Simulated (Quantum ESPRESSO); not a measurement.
## Rhodium (Fm-3m): electron-phonon coupling

How strong is the electron-phonon coupling in Rhodium (Fm-3m)?

Method: DFT PBE, scalar-relativistic, plane waves, PseudoDojo norm-conserving pseudopotentials, in Quantum ESPRESSO 7.5.

The database entry behind the starting cell differs from later determinations by our own check (an axis about 0.2 % short against later determinations), so it need not match the best structure at ambient conditions.

**1. Starting point**

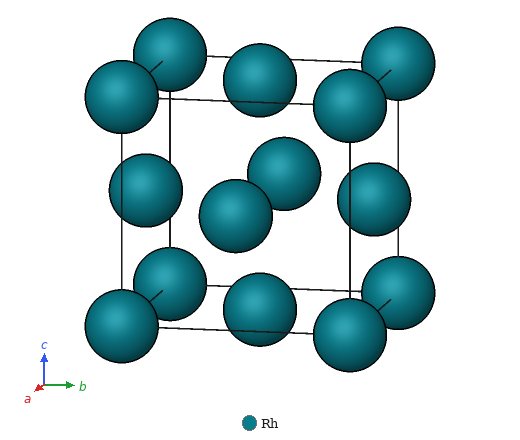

The cell as given, slightly off an axis (rhodium blue). This picture shows the conventional cell, with its axes. Some periodic images of atoms are drawn too.

**2. A probe with smearing**

Before anything dear is run, a loose run with smearing shows whether this is a metal and how far the cell is from rest.

probe.in reads:

```
 &control
    calculation='scf',
    prefix='x',
    outdir='./tmp',
    pseudo_dir='./pseudo',
    tprnfor=.true.,
    tstress=.true.,
    verbosity='high',
 /
 &system
    ibrav=0,
    nat=1,
    ntyp=1,
    ecutwfc=88.0,
    occupations='smearing',
    smearing='gaussian',
    degauss=0.01,
 /
 &electrons
    conv_thr=1.0d-07,
    mixing_beta=0.7,
    electron_maxstep=100,
 /
ATOMIC_SPECIES
 Rh    102.9055  Rh.upf
CELL_PARAMETERS angstrom
     0.000000000    1.897850000    1.897850000
     1.897850000    0.000000000    1.897850000
     1.897850000    1.897850000    0.000000000
ATOMIC_POSITIONS crystal
 Rh     0.000000000   0.000000000   0.000000000
K_POINTS automatic
 8 8 8 0 0 0
```

Command:

```bash
> OMP_NUM_THREADS=1 mpirun -n 4 pw.x -nk 4 -in probe.in > probe.out
```

The log of the run:

```text
[banners, grids, parts of the stress and lines that vanish by symmetry left out]
Program PWSCF v.7.5
     Message from routine setup:
     using ibrav=0 with symmetry is DISCOURAGED, use correct ibrav instead
[...]
kinetic-energy cutoff     =      88.0000  Ry
     charge density cutoff     =     352.0000  Ry
     scf convergence threshold =      1.0E-07
[...]
Exchange-correlation= PBE
                           (   1   4   3   4   0   0   0)
[...]
48 Sym. Ops., with inversion, found
[...]
(     0          1          0      )
                  (     0          0          1      )
[...]
( -0.0000000  1.0000000  0.0000000 )
                  ( -0.0000000  0.0000000  1.0000000 )
[...]
(     1          0         -1      )
                  (     0          0         -1      )
[...]
(  1.0000000 -0.0000000 -0.0000000 )
                  (  0.0000000 -1.0000000 -0.0000000 )
[...]
(    -1          1          0      )
                  (     0          1         -1      )
[...]
( -1.0000000  0.0000000 -0.0000000 )
                  ( -0.0000000  1.0000000 -0.0000000 )
[...]
number of k points=    29  Gaussian smearing, width (Ry)=  0.0100
[...]
End of self-consistent calculation
[...]
the Fermi energy is    22.8741 ev
!    total energy              =    -234.57516480 Ry
[...]
convergence has been achieved in   6 iterations
[...]
atom    1 type  1   force =     0.00000000    0.00000000    0.00000000
[...]
Total force =     0.000000     Total SCF correction =     0.000000
[...]
total   stress  (Ry/bohr**3)                   (kbar)     P=       88.63
[...]
XML data file, charge density, pseudopotentials, collected wavefunctions

   JOB DONE.
```

Elapsed: 1.9 s, on 4 MPI ranks of Arm Neoverse V1, shared host; 7.4 s of CPU time.

Read from the output:

```yaml
volume_per_atom: 13.67 Å³
pressure: 8.863 GPa
gap_on_the_k_mesh: 0 eV
```

No gap opens on this mesh, so smearing is kept; the start stands at 8.9 GPa.

**3. Relaxation**

The relaxation runs at a cutoff a fifth above that of the response, since stress converges more slowly with the basis than frequencies do. Forces and stress are brought to rest with tight thresholds.

relax.in reads:

```
 &control
    calculation='vc-relax',
    prefix='x',
    outdir='./tmp',
    pseudo_dir='./pseudo',
    tprnfor=.true.,
    tstress=.true.,
    forc_conv_thr=2.0d-05,
    etot_conv_thr=1.0d-07,
    nstep=40,
 /
 &system
    ibrav=0,
    nat=1,
    ntyp=1,
    ecutwfc=106,
    occupations='smearing',
    smearing='mv',
    degauss=0.02,
 /
 &electrons
    conv_thr=1.0d-11,
    mixing_beta=0.7,
    electron_maxstep=100,
 /
 &ions
 /
 &cell
    press_conv_thr=0.2,
 /
ATOMIC_SPECIES
 Rh    102.9055  Rh.upf
CELL_PARAMETERS angstrom
     0.000000000    1.897850000    1.897850000
     1.897850000    0.000000000    1.897850000
     1.897850000    1.897850000    0.000000000
ATOMIC_POSITIONS crystal
 Rh     0.000000000   0.000000000   0.000000000
K_POINTS automatic
 16 16 16 0 0 0
```

Command:

```bash
> OMP_NUM_THREADS=1 mpirun -n 4 pw.x -nk 4 -in relax.in > relax.out
```

The log of the run:

```text
[banners, grids, parts of the stress and lines that vanish by symmetry left out]
[banner, memory and clock lines left out]
Program PWSCF v.7.5

[...]
kinetic-energy cutoff     =     106.0000  Ry
     charge density cutoff     =     424.0000  Ry
     scf convergence threshold =      1.0E-11
[...]
energy convergence thresh.=      1.0E-07
     force convergence thresh. =      2.0E-05
     press convergence thresh. =      2.0E-01
     Exchange-correlation= PBE
                           (   1   4   3   4   0   0   0)
[...]
48 Sym. Ops., with inversion, found
[...]
number of k points=   145  Marzari-Vanderbilt smearing, width (Ry)=  0.0200
[...]
End of self-consistent calculation
[...]
the Fermi energy is    22.8385 ev
!    total energy              =    -234.57715436 Ry
[...]
convergence has been achieved in   8 iterations
[...]
atom    1 type  1   force =     0.00000000    0.00000000    0.00000000
     Total force =     0.000000     Total SCF correction =     0.000000
[...]
total   stress  (Ry/bohr**3)                   (kbar)     P=       80.13
[...]
number of bfgs steps    =   0
[...]
CELL_PARAMETERS (angstrom)
[...]
ATOMIC_POSITIONS (crystal)
Rh               0.0000000000        0.0000000000        0.0000000000
[...]
New effective cutoffs (rho, wfc):  412.26  103.17
[...]
End of self-consistent calculation
[...]
the Fermi energy is    21.6750 ev
!    total energy              =    -234.57775788 Ry
[...]
convergence has been achieved in   7 iterations
[...]
atom    1 type  1   force =     0.00000000    0.00000000    0.00000000
     Total force =     0.000000     Total SCF correction =     0.000000
[...]
total   stress  (Ry/bohr**3)                   (kbar)     P=      -29.17
[...]
number of bfgs steps    =   1
[...]
CELL_PARAMETERS (angstrom)
[...]
ATOMIC_POSITIONS (crystal)
Rh               0.0000000000        0.0000000000        0.0000000000
[...]
New effective cutoffs (rho, wfc):  415.29  103.93
[...]
End of self-consistent calculation
[...]
the Fermi energy is    21.9855 ev
!    total energy              =    -234.57786945 Ry
[...]
convergence has been achieved in   7 iterations
[...]
atom    1 type  1   force =     0.00000000    0.00000000    0.00000000
     Total force =     0.000000     Total SCF correction =     0.000000
[...]
total   stress  (Ry/bohr**3)                   (kbar)     P=       -1.78
[...]
number of bfgs steps    =   2
[...]
CELL_PARAMETERS (angstrom)
[...]
ATOMIC_POSITIONS (crystal)
Rh               0.0000000000        0.0000000000        0.0000000000
[...]
New effective cutoffs (rho, wfc):  415.49  103.98
[...]
End of self-consistent calculation
[...]
the Fermi energy is    22.0056 ev
!    total energy              =    -234.57786985 Ry
[...]
convergence has been achieved in   5 iterations
[...]
atom    1 type  1   force =     0.00000000    0.00000000    0.00000000
     Total force =     0.000000     Total SCF correction =     0.000000
[...]
total   stress  (Ry/bohr**3)                   (kbar)     P=        0.05
[...]
number of bfgs steps    =   3
[...]
small trust_radius: resetting bfgs history
[...]
CELL_PARAMETERS (angstrom)
[...]
ATOMIC_POSITIONS (crystal)
Rh               0.0000000000        0.0000000000        0.0000000000
[...]
New effective cutoffs (rho, wfc):  415.48  103.98
[...]
End of self-consistent calculation
[...]
the Fermi energy is    22.0049 ev
!    total energy              =    -234.57786985 Ry
[...]
convergence has been achieved in   3 iterations
[...]
atom    1 type  1   force =     0.00000000    0.00000000    0.00000000
     Total force =     0.000000     Total SCF correction =     0.000000
[...]
total   stress  (Ry/bohr**3)                   (kbar)     P=       -0.02
[...]
bfgs converged in   5 scf cycles and   4 bfgs steps
[...]
End of BFGS Geometry Optimization
     Final enthalpy           =    -234.5778698471 Ry
     File ./tmp/x.bfgs deleted, as requested
[...]
CELL_PARAMETERS (angstrom)
[...]
ATOMIC_POSITIONS (crystal)
Rh               0.0000000000        0.0000000000        0.0000000000
[...]
Final scf calculation at the relaxed structure.
[...]
kinetic-energy cutoff     =     106.0000  Ry
     charge density cutoff     =     424.0000  Ry
     scf convergence threshold =      1.0E-13
[...]
press convergence thresh. =      2.0E-01
     Exchange-correlation= PBE
                           (   1   4   3   4   0   0   0)
[...]
48 Sym. Ops., with inversion, found
[...]
number of k points=   145  Marzari-Vanderbilt smearing, width (Ry)=  0.0200
[...]
c_bands:  1 eigenvalues not converged
[...]
End of self-consistent calculation
[...]
the Fermi energy is    22.0049 ev
!    total energy              =    -234.57787275 Ry
[...]
convergence has been achieved in  10 iterations
[...]
atom    1 type  1   force =     0.00000000    0.00000000    0.00000000
     Total force =     0.000000     Total SCF correction =     0.000000
[...]
total   stress  (Ry/bohr**3)                   (kbar)     P=       -0.04
[...]
XML data file, charge density, pseudopotentials, collected wavefunctions
```

Elapsed: 65 s, on 4 MPI ranks.

The steps of the relaxation:

| step | energy less that of the first step (eV) | largest force (eV/Å) | pressure (GPa) | volume (Å³) |
| --- | --- | --- | --- | --- |
| 1 | 0.0000 | 0.0000 | 8.01 | 13.67 |
| 2 | -0.0082 | 0.0000 | -2.92 | 14.24 |
| 3 | -0.0097 | 0.0000 | -0.18 | 14.08 |
| 4 | -0.0097 | 0.0000 | 0.01 | 14.07 |
| 5 | -0.0097 | 0.0000 | 0.00 | 14.07 |
| 6 | -0.0098 | 0.0000 | 0.00 | 14.07 |

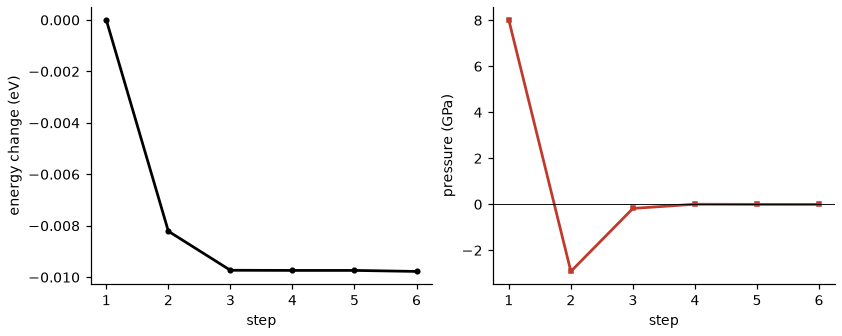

Energy and pressure along the relaxation.

| conventional cell, symmetrised | before | after | change |
| --- | --- | --- | --- |
| a (Å) | 3.796 | 3.832 | +1.0 % |
| b (Å) | 3.796 | 3.832 | +1.0 % |
| c (Å) | 3.796 | 3.832 | +1.0 % |
| volume (Å³/atom) | 13.67 | 14.07 | +2.9 % |

The relaxed structure:

```cif
data_structure
_symmetry_space_group_name_H-M 'P 1'
_symmetry_Int_Tables_number 1
_cell_length_a 2.7099
_cell_length_b 2.7099
_cell_length_c 2.7099
_cell_angle_alpha 60.000
_cell_angle_beta 60.000
_cell_angle_gamma 60.000
_cell_volume 14.07
loop_
_atom_site_label
_atom_site_type_symbol
_atom_site_fract_x
_atom_site_fract_y
_atom_site_fract_z
_atom_site_occupancy
Rh1 Rh 0.00000 0.00000 0.00000 1
```

The last row of the table of steps is pw.x's closing run on a basis chosen anew for the final cell, so its energy can jump.

Read from the output:

| Property | Result |
| --- | --- |
| volume per atom | 14.07 Å³ |
| pressure | -0.004 GPa |

The volume changes by +2.9 % from the cell with which this run began.

**4. Self-consistent run for the response**

The response is built on this ground state, so it is converged far tighter than an energy would need. Smearing stays on, as the first look found no gap above 0.3 eV.

scf.in reads:

```
 &control
    calculation='scf',
    prefix='x',
    outdir='./tmp',
    pseudo_dir='./pseudo',
    tprnfor=.true.,
    tstress=.true.,
 /
 &system
    ibrav=0,
    nat=1,
    ntyp=1,
    ecutwfc=88.0,
    occupations='smearing',
    smearing='mv',
    degauss=0.02,
 /
 &electrons
    conv_thr=1.0d-12,
    mixing_beta=0.7,
    electron_maxstep=100,
 /
ATOMIC_SPECIES
 Rh    102.9055  Rh.upf
CELL_PARAMETERS angstrom
     0.000000000    1.916223512    1.916223512
     1.916223512    0.000000000    1.916223512
     1.916223512    1.916223512    0.000000000
ATOMIC_POSITIONS crystal
 Rh     0.000000000   0.000000000   0.000000000
K_POINTS automatic
 16 16 16 0 0 0
```

Command:

```bash
> OMP_NUM_THREADS=1 mpirun -n 4 pw.x -nk 4 -in scf.in > scf.out
```

The log of the run:

```text
[banners, grids, parts of the stress and lines that vanish by symmetry left out]
[banner, memory and clock lines left out]
Program PWSCF v.7.5

[...]
kinetic-energy cutoff     =      88.0000  Ry
     charge density cutoff     =     352.0000  Ry
     scf convergence threshold =      1.0E-12
[...]
Exchange-correlation= PBE
                           (   1   4   3   4   0   0   0)
[...]
48 Sym. Ops., with inversion, found
[...]
number of k points=   145  Marzari-Vanderbilt smearing, width (Ry)=  0.0200
[...]
End of self-consistent calculation
[...]
the Fermi energy is    22.0049 ev
!    total energy              =    -234.57783007 Ry
[...]
convergence has been achieved in   9 iterations
[...]
atom    1 type  1   force =     0.00000000    0.00000000    0.00000000
     Total force =     0.000000     Total SCF correction =     0.000000
[...]
total   stress  (Ry/bohr**3)                   (kbar)     P=       -1.22
[...]
XML data file, charge density, pseudopotentials, collected wavefunctions
```

The job ended after 8 s (4 MPI ranks; 32 s of CPU time).

This step gave:

```yaml
pressure: -0.122 GPa
```

The cell stands at -0.12 GPa, close enough for phonons.

**5. Levels on a dense mesh**

The coupling is a sum over pairs of states at the Fermi level and needs a much denser mesh than the density does.

scf_fit.in, as its differences from scf.in of step 4:

```diff
@@ -16,5 +16,6 @@
     degauss=0.02,
+    la2F=.true.,
  /
  &electrons
-    conv_thr=1.0d-12,
+    conv_thr=1.0d-10,
     mixing_beta=0.7,
@@ -31,2 +32,2 @@
 K_POINTS automatic
- 16 16 16 0 0 0
+ 48 48 48 0 0 0
```

Command:

```bash
> OMP_NUM_THREADS=1 mpirun -n 4 pw.x -nk 4 -in scf_fit.in > scf_fit.out
```

The log of the run:

```text
[banners, grids, parts of the stress and lines that vanish by symmetry left out]
[banner, memory and clock lines left out]
Program PWSCF v.7.5

[...]
kinetic-energy cutoff     =      88.0000  Ry
     charge density cutoff     =     352.0000  Ry
     scf convergence threshold =      1.0E-10
[...]
Exchange-correlation= PBE
                           (   1   4   3   4   0   0   0)
[...]
48 Sym. Ops., with inversion, found
[...]
number of k points=  2769  Marzari-Vanderbilt smearing, width (Ry)=  0.0200
[...]
End of self-consistent calculation
[...]
the Fermi energy is    21.9967 ev
!    total energy              =    -234.57772086 Ry
[...]
convergence has been achieved in   9 iterations
[...]
atom    1 type  1   force =     0.00000000    0.00000000    0.00000000
     Total force =     0.000000     Total SCF correction =     0.000000
[...]
total   stress  (Ry/bohr**3)                   (kbar)     P=       -2.09
[...]
XML data file, charge density, pseudopotentials, collected wavefunctions
```

It took 2.1 min on 4 MPI ranks; 8.4 min of CPU time.

Numbers from this step:

| Property | Result |
| --- | --- |
| pressure | -0.209 GPa |

**6. Self-consistent run for the response**

The run on the dense mesh left its levels for the electron-phonon sums; ph.x needs the ground state on the coarse mesh, so pw.x runs once more in the same folder.

scf.in is that of step 4.

Command:

```bash
> OMP_NUM_THREADS=1 mpirun -n 4 pw.x -nk 4 -in scf.in > scf.out
```

The log of the run:

```text
[banners, grids, parts of the stress and lines that vanish by symmetry left out]
[banner, memory and clock lines left out]
Program PWSCF v.7.5

[...]
kinetic-energy cutoff     =      88.0000  Ry
     charge density cutoff     =     352.0000  Ry
     scf convergence threshold =      1.0E-12
[...]
Exchange-correlation= PBE
                           (   1   4   3   4   0   0   0)
[...]
48 Sym. Ops., with inversion, found
[...]
number of k points=   145  Marzari-Vanderbilt smearing, width (Ry)=  0.0200
[...]
End of self-consistent calculation
[...]
the Fermi energy is    22.0049 ev
!    total energy              =    -234.57783007 Ry
[...]
convergence has been achieved in   9 iterations
[...]
atom    1 type  1   force =     0.00000000    0.00000000    0.00000000
     Total force =     0.000000     Total SCF correction =     0.000000
[...]
total   stress  (Ry/bohr**3)                   (kbar)     P=       -1.22
[...]
XML data file, charge density, pseudopotentials, collected wavefunctions
```

Elapsed: 8 s, on 4 MPI ranks.

Read from the output:

| Item | Value |
| --- | --- |
| pressure | -0.122 GPa |

[end of part 1 of 3]

[Host names and launcher messages were left out of these logs when they were recorded.]

[Logs are printed without paths, hosts, clocks, repeated set-up lines and the standing remarks that a program may print on its own settings, such as how far it seeks lower states.]

[Hosts, paths, dates, database ids (printed as entryN), source tags and the programs' standing remarks are cut or masked in the printed files.]
